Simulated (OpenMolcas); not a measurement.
**SiNH4O− (SMILES N[SiH-]O): a chain of runs**

We compute a single-point energy (HF/def2-TZVP), then the excited states (CASSCF(6,6)/def2-TZVP), then energy and gradient (CASSCF(6,6)/def2-TZVP), then the vertical excitations (CASPT2(6,6)/def2-TZVP), then the excited states (MC-PDFT[tBLYP](6,6)/def2-TZVP), then energy and gradient (MC-PDFT[tPBE](6,6)/def2-TZVP) of SiNH4O−. 

The results are computed with OpenMolcas 26.06.

1 further run of the same task is left out (it didn't finish).

## Step 1: The molecule

SiNH4O− has 7 atoms, charge -1, and is taken as a singlet. As SMILES, `N[SiH-]O`. Geometry: relaxed at GFN2-xTB. This is one conformer, not always the lowest.

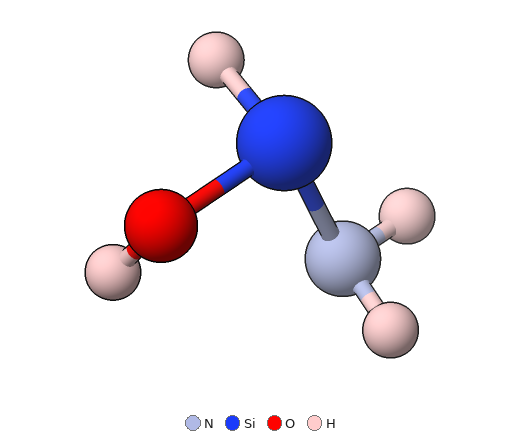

The structure, seen from a chosen angle (nitrogen light blue, silicon blue, oxygen red, hydrogen pink).

## Step 2: A single-point energy at HF/def2-TZVP (RICD fitting) (run 1)

Contents of step1.inp:

```
&GATEWAY
Coord
7
angstrom
N       -0.940250       0.080330      -0.489950
Si       0.408150       0.625000       0.628660
O        1.725490      -0.181570      -0.074880
H       -0.881470       0.565790      -1.381210
H       -1.837290       0.339730      -0.090590
H        0.007340      -0.353090       1.768080
H        1.518040      -1.076200      -0.360110
Basis=def2-TZVP
Group=NoSym
RICD
&SEWARD
&SCF
Charge=-1
PrOrbitals=1
```

Started as:

```console
$ export MOLCAS_MEM=1860
$ pymolcas step1.inp > step1.log
```

Output:

```text
--- Start Module: gateway ---
[...]
--- Stop Module: gateway /rc=_RC_ALL_IS_WELL_ ---
--- Start Module: seward ---
[...]
      Basis functions          123
--- Stop Module: seward /rc=_RC_ALL_IS_WELL_ ---
[...]
--- Start Module: scf ---
[...]
       Convergence after  16 Iterations
[...]
::    Total SCF energy                               -420.6588505079
[...]
      Total spin, S                                     0.0000000000
[...]
      Total electronic charge=   34.000000
      Total            charge=   -1.000000
[...]
      Dipole Moment (debye):
      Origin of the operator (angstrom)=    0.3975    0.2448    0.1526
                   X= -1.1854E+00               Y= -1.8534E+00               Z= -2.4762E+00           Total=  3.3123E+00
      Center of Charge (angstrom)
[...]
--- Stop Module: scf /rc=_RC_ALL_IS_WELL_ ---
[...]
```

It took 9 s on 1 thread of Arm Neoverse V1, shared host.

## Step 3: The excited states at CASSCF(6,6)/def2-TZVP (RICD fitting, 2 states averaged) (run 2)

Contents of step2.inp:

```
* H4NOSi CASSCF

&GATEWAY
 Coord
 7
 angstrom
 N       -0.940250       0.080330      -0.489950
 Si       0.408150       0.625000       0.628660
 O        1.725490      -0.181570      -0.074880
 H       -0.881470       0.565790      -1.381210
 H       -1.837290       0.339730      -0.090590
 H        0.007340      -0.353090       1.768080
 H        1.518040      -1.076200      -0.360110
 Basis
 def2-TZVP
 Group
 NoSym
 RICD

&SEWARD

&RASSCF
 FileOrb
 $CurrDir/step1.ScfOrb
 Spin
 1
 Nactel
 6 0 0
 Inactive
 14
 Ras2
 6
 CIRoot
 2 2 1
 OrbListing
 Few
```

Started as:

```console
$ export MOLCAS_MEM=1860
$ pymolcas step2.inp > step2.log
```

Output:

```text
--- Start Module: gateway ---
[...]
--- Stop Module: gateway /rc=_RC_ALL_IS_WELL_ ---
--- Start Module: seward ---
[...]
      Basis functions          123
--- Stop Module: seward /rc=_RC_ALL_IS_WELL_ ---
[...]
--- Start Module: rasscf ---
[...]
      Number of active orbitals                  6
[...]
      Spin quantum number                      0.0
[...]
      Active orbitals                            6
[...]
      Number of CSFs                           175
[...]
      Number of root(s) required                 2
[...]
      Convergence after 50 iterations
[...]
      printout of CI-coefficients larger than  0.05 for root  1
      energy=    -420.680551
      conf/sym  111111     Coeff  Weight
             1  222000  -0.98260 0.96551
             2  22ud00  -0.11542 0.01332
            31  202020   0.05298 0.00281
[...]
      Natural orbitals and occupation numbers for root  1
      sym 1:   1.996433   1.980214   1.982927   0.001620   0.019825   0.018981
      Natural orbitals and occupation numbers for root  2
      sym 1:   1.980541   1.970835   1.162423   0.842255   0.023473   0.020473
      ************************************************************************************************************************
      *                                                    Final results                                                     *
[...]
::    RASSCF root number  1 Total energy:   -420.68055084
::    RASSCF root number  2 Total energy:   -420.55079416
[...]
      Total electronic charge=   34.000000
      Total            charge=   -1.000000
[...]
      Dipole Moment (debye):
      Origin of the operator (angstrom)=    0.3975    0.2448    0.1526
                   X=  4.6886E+00               Y= -8.4025E-01               Z=  1.0675E+00           Total=  4.8815E+00
      Center of Charge (angstrom)
[...]
```

Run time: 28 s. Hardware: 1 thread of Arm Neoverse V1, shared host.

## Step 4: Energy and gradient at CASSCF(6,6)/def2-TZVP (RICD fitting, 2 states averaged, root 1) (run 3)

Contents of step3.input:

```
>>> EXPORT MOLCAS_PRINT=2

&GATEWAY
 Coord
 7
 angstrom
 N       -0.940250       0.080330      -0.489950
 Si       0.408150       0.625000       0.628660
 O        1.725490      -0.181570      -0.074880
 H       -0.881470       0.565790      -1.381210
 H       -1.837290       0.339730      -0.090590
 H        0.007340      -0.353090       1.768080
 H        1.518040      -1.076200      -0.360110
 Basis=def2-TZVP
 Group=NoSym
 RICD

&SEWARD

&RASSCF
 FileOrb=$CurrDir/step2.RasOrb
 Spin=1
 Nactel=6 0 0
 Inactive=14
 Ras2=6
 CIRoot=2 2 1
 RlxRoot=1
 OrbListing=Few

&ALASKA
```

Started as:

```console
$ export MOLCAS_MEM=1860
$ pymolcas step3.input > step3.log
```

Output:

```text
--- Start Module: gateway ---
[...]
--- Stop Module: gateway /rc=_RC_ALL_IS_WELL_ ---
[...]
      Basis functions          123
[...]
      Number of active orbitals                  6
[...]
      Spin quantum number                      0.0
[...]
      Active orbitals                            6
[...]
      Number of CSFs                           175
[...]
      Number of root(s) required                 2
[...]
      Convergence after  4 iterations
[...]
      printout of CI-coefficients larger than  0.05 for root  1
      energy=    -420.680551
      conf/sym  111111     Coeff  Weight
             1  222000  -0.98260 0.96551
             2  22ud00  -0.11542 0.01332
            31  202020   0.05298 0.00281
[...]
      Natural orbitals and occupation numbers for root  1
      sym 1:   1.996433   1.980214   1.982928   0.001620   0.019825   0.018980
      Natural orbitals and occupation numbers for root  2
      sym 1:   1.980541   1.970836   1.162423   0.842255   0.023472   0.020473
      ************************************************************************************************************************
      *                                                    Final results                                                     *
[...]
::    RASSCF root number  1 Total energy:   -420.68055056
::    RASSCF root number  2 Total energy:   -420.55079444
[...]
      Total electronic charge=   34.000000
      Total            charge=   -1.000000
[...]
--- Start Module: mclr ---
[...]
      Dipole Moment (debye):
      Origin of the operator (angstrom)=    0.3975    0.2448    0.1526
                   X= -1.7524E+00               Y= -2.1571E+00               Z= -3.0119E+00           Total=  4.0982E+00
      Center of Charge (angstrom)
[...]
--- Stop Module: mclr /rc=_RC_ALL_IS_WELL_ ---
[...]
--- Start Module: alaska ---
[...]
```

It took 15 s on 1 thread of Arm Neoverse V1, shared host; peak memory 0.19 GiB.

## Step 5: The excited states at CASPT2(6,6)/def2-TZVP (RICD fitting, ipea shift 0.25 Eh, pt2 variant XMS, 2 states averaged) (run 4)

Contents of step4.input:

```
&GATEWAY
Coord
7
angstrom
N       -0.940250       0.080330      -0.489950
Si       0.408150       0.625000       0.628660
O        1.725490      -0.181570      -0.074880
H       -0.881470       0.565790      -1.381210
H       -1.837290       0.339730      -0.090590
H        0.007340      -0.353090       1.768080
H        1.518040      -1.076200      -0.360110
Basis = def2-TZVP
Group = NoSym
RICD
&SEWARD
&RASSCF
FileOrb = $CurrDir/step2.RasOrb
Spin = 1
Nactel = 6 0 0
Inactive = 14
Ras2 = 6
CIRoot = 2 2 1
OrbListing = Few
PRWF = 0.1
&CASPT2
XMultistate = all
Imaginary = 0.2
```

Started as:

```console
$ export MOLCAS_MEM=1860
$ pymolcas step4.input > step4.log
```

Output:

```text
--- Start Module: gateway ---
[...]
      Basis functions          123
[...]
--- Start Module: rasscf ---
[...]
      Number of active orbitals                  6
[...]
      Spin quantum number                      0.0
[...]
      Active orbitals                            6
[...]
      Number of CSFs                           175
[...]
      Number of root(s) required                 2
[...]
      Convergence after  4 iterations
[...]
      printout of CI-coefficients larger than  0.10 for root  1
      energy=    -420.680551
      conf/sym  111111     Coeff  Weight
             1  222000  -0.98260 0.96551
             2  22ud00  -0.11542 0.01332
[...]
      Natural orbitals and occupation numbers for root  1
      sym 1:   1.996433   1.980214   1.982928   0.001620   0.019825   0.018980
      Natural orbitals and occupation numbers for root  2
      sym 1:   1.980541   1.970836   1.162423   0.842255   0.023472   0.020473
      ************************************************************************************************************************
      *                                                    Final results                                                     *
[...]
::    RASSCF root number  1 Total energy:   -420.68055056
::    RASSCF root number  2 Total energy:   -420.55079444
[...]
      Total electronic charge=   34.000000
      Total            charge=   -1.000000
[...]
      Dipole Moment (debye):
      Origin of the operator (angstrom)=    0.3975    0.2448    0.1526
                   X=  4.6888E+00               Y= -8.4015E-01               Z=  1.0672E+00           Total=  4.8816E+00
      Center of Charge (angstrom)
[...]
      Total energy:            -421.1864612547
[...]
      Reference weight:           0.84469
[...]
::    XMS-CASPT2 Root  1     Total energy:   -421.32251304
::    XMS-CASPT2 Root  2     Total energy:   -421.18672176
[...]
```

Run time: 15 s. Hardware: 1 thread of Arm Neoverse V1, shared host; peak memory 0.14 GiB.

## Step 6: The vertical excitations at MC-PDFT[tBLYP](6,6)/def2-TZVP (RICD fitting, 2 states averaged) (run 5)

Contents of step5.inp:

```
* H4NOSi MC-PDFT
&GATEWAY
Coord
7
angstrom
N       -0.940250       0.080330      -0.489950
Si       0.408150       0.625000       0.628660
O        1.725490      -0.181570      -0.074880
H       -0.881470       0.565790      -1.381210
H       -1.837290       0.339730      -0.090590
H        0.007340      -0.353090       1.768080
H        1.518040      -1.076200      -0.360110
Basis = def2-TZVP
Group = NoSym
RICD
&SEWARD
GridInput
Grid=UltraFine
End of Grid
&RASSCF
FileOrb = $CurrDir/step2.RasOrb
Spin = 1
Nactel = 6 0 0
Inactive = 14
Ras2 = 6
CIRoot = 2 2 1
OrbListing = Few
&MCPDFT
KSDFT = T:BLYP
```

Started as:

```console
$ export MOLCAS_MEM=1860
$ pymolcas step5.inp > step5.log
```

Output:

```text
--- Start Module: gateway ---
[...]
--- Stop Module: gateway /rc=_RC_ALL_IS_WELL_ ---
[...]
      Basis functions          123
[...]
--- Start Module: rasscf ---
[...]
      Number of active orbitals                  6
[...]
      Spin quantum number                      0.0
[...]
      Active orbitals                            6
[...]
      Number of CSFs                           175
[...]
      Number of root(s) required                 2
[...]
      Convergence after  4 iterations
[...]
      printout of CI-coefficients larger than  0.05 for root  1
      energy=    -420.680551
      conf/sym  111111     Coeff  Weight
             1  222000  -0.98260 0.96551
             2  22ud00  -0.11542 0.01332
            31  202020   0.05298 0.00281
[...]
      Natural orbitals and occupation numbers for root  1
      sym 1:   1.996433   1.980214   1.982928   0.001620   0.019825   0.018980
      Natural orbitals and occupation numbers for root  2
      sym 1:   1.980541   1.970836   1.162423   0.842255   0.023472   0.020473
      ************************************************************************************************************************
      *                                                    Final results                                                     *
[...]
::    RASSCF root number  1 Total energy:   -420.68055056
::    RASSCF root number  2 Total energy:   -420.55079444
[...]
      Total electronic charge=   34.000000
      Total            charge=   -1.000000
[...]
      Dipole Moment (debye):
      Origin of the operator (angstrom)=    0.3975    0.2448    0.1526
                   X=  4.6888E+00               Y= -8.4015E-01               Z=  1.0672E+00           Total=  4.8816E+00
      Center of Charge (angstrom)
[...]
::    MCPDFT root number  1 Total energy:   -421.90659295
::    MCPDFT root number  2 Total energy:   -421.78067783
[...]
```

It took 18 s on 1 thread of Arm Neoverse V1, shared host.

## Step 7: Energy and forces at MC-PDFT[tPBE](6,6)/def2-TZVP (RICD fitting) (run 6)

Contents of step6.input:

```
&GATEWAY
 COORD
 7
 angstrom
 N       -0.940250       0.080330      -0.489950
 Si       0.408150       0.625000       0.628660
 O        1.725490      -0.181570      -0.074880
 H       -0.881470       0.565790      -1.381210
 H       -1.837290       0.339730      -0.090590
 H        0.007340      -0.353090       1.768080
 H        1.518040      -1.076200      -0.360110
 BASIS
 def2-TZVP
 GROUP
 NoSym
 RICD

&SEWARD

&RASSCF
 FILEORB
 $CurrDir/step2.RasOrb
 SPIN
 1
 NACTEL
 6 0 0
 INACTIVE
 14
 RAS2
 6
 ORBLISTING
 Few

&MCPDFT
 KSDFT
 T:PBE
 GRAD

&ALASKA
```

Started as:

```console
$ export MOLCAS_MEM=1860
$ pymolcas step6.input > step6.log
```

Output:

```text
--- Start Module: gateway ---
[...]
--- Stop Module: gateway /rc=_RC_ALL_IS_WELL_ ---
[...]
      Basis functions          123
[...]
      Number of active orbitals                  6
[...]
      Spin quantum number                      0.0
[...]
      Active orbitals                            6
[...]
      Number of CSFs                           175
[...]
      Number of root(s) required                 1
[...]
      Convergence after 37 iterations
[...]
      printout of CI-coefficients larger than  0.05 for root  1
      energy=    -420.699342
      conf/sym  111111     Coeff  Weight
             1  222000  -0.98143 0.96320
            11  220200   0.13480 0.01817
            31  202020   0.05229 0.00273
            39  ud20ud   0.05313 0.00282
      Natural orbitals and occupation numbers for root  1
      sym 1:   1.986830   1.981670   1.957221   0.046158   0.018988   0.009133
      ************************************************************************************************************************
      *                                                    Final results                                                     *
[...]
::    RASSCF root number  1 Total energy:   -420.69934248
[...]
      Total electronic charge=   34.000000
      Total            charge=   -1.000000
[...]
::    MCPDFT root number  1 Total energy:   -421.65245167
[...]
--- Start Module: mclr ---
[...]
      Dipole Moment (debye):
      Origin of the operator (angstrom)=    0.3975    0.2448    0.1526
                   X= -1.2975E+00               Y= -1.8319E+00               Z= -2.4048E+00           Total=  3.2898E+00
      Center of Charge (angstrom)
[...]
--- Stop Module: mclr /rc=_RC_ALL_IS_WELL_ ---
[...]
--- Start Module: alaska ---
[...]
--- Stop Module: alaska /rc=_RC_ALL_IS_WELL_ ---
[...]
```

Wall time 40 s (1 thread of Arm Neoverse V1, shared host); peak memory 0.2 GiB.

## Step 8: What came out

| quantity | value |
| --- | --- |
| run 1, HF/def2-TZVP: total energy | -420.65885 Eh |
| run 1, HF/def2-TZVP: HOMO energy | -1.12 eV |
| run 1, HF/def2-TZVP: LUMO energy | 8.01 eV |
| run 1, HF/def2-TZVP: HOMO–LUMO gap (to an unbound level, set by the basis) | 9.14 eV |
| run 2, CASSCF(6,6)/def2-TZVP: energy of the lowest of 2 roots | -420.68055 Eh |
| run 2, CASSCF(6,6)/def2-TZVP: lowest excitation energy within this active space | 3.53 eV |
| run 3, CASSCF(6,6)/def2-TZVP: largest force on an atom | 1.508 eV/Å |
| run 4, CASPT2(6,6)/def2-TZVP: energy of the lowest of 2 roots | -421.32251 Eh |
| run 4, CASPT2(6,6)/def2-TZVP: lowest excitation energy within this active space | 3.70 eV |
| run 5, MC-PDFT[tBLYP](6,6)/def2-TZVP: energy of the lowest of 2 roots | -421.90659 Eh |
| run 5, MC-PDFT[tBLYP](6,6)/def2-TZVP: lowest excitation energy within this active space | 3.43 eV |
| run 6, MC-PDFT[tPBE](6,6)/def2-TZVP: total energy | -421.65245 Eh |
| run 6, MC-PDFT[tPBE](6,6)/def2-TZVP: largest force on an atom | 1.350 eV/Å |

What this shows: Mulliken charges (run 1, HF/def2-TZVP) run from -0.75 on N1 to +0.27 on H7. The largest force (run 6, MC-PDFT[tPBE](6,6)/def2-TZVP) is 1.35 eV/Å: the shape isn't a stationary point for this species at this level. The largest force (run 3, CASSCF(6,6)/def2-TZVP) is 1.51 eV/Å: the shape isn't a stationary point for this species at this level. The orbitals (run 2, CASSCF(6,6)/def2-TZVP) are averaged over several states, so each root lies above its own optimum (it can stand above Hartree-Fock), and forces and dipoles share that bias. For an anion, states without diffuse functions may be basis-held continuum. The orbitals (run 3, CASSCF(6,6)/def2-TZVP) are averaged over several states, so each root lies above its own optimum (it can stand above Hartree-Fock), and forces and dipoles share that bias.
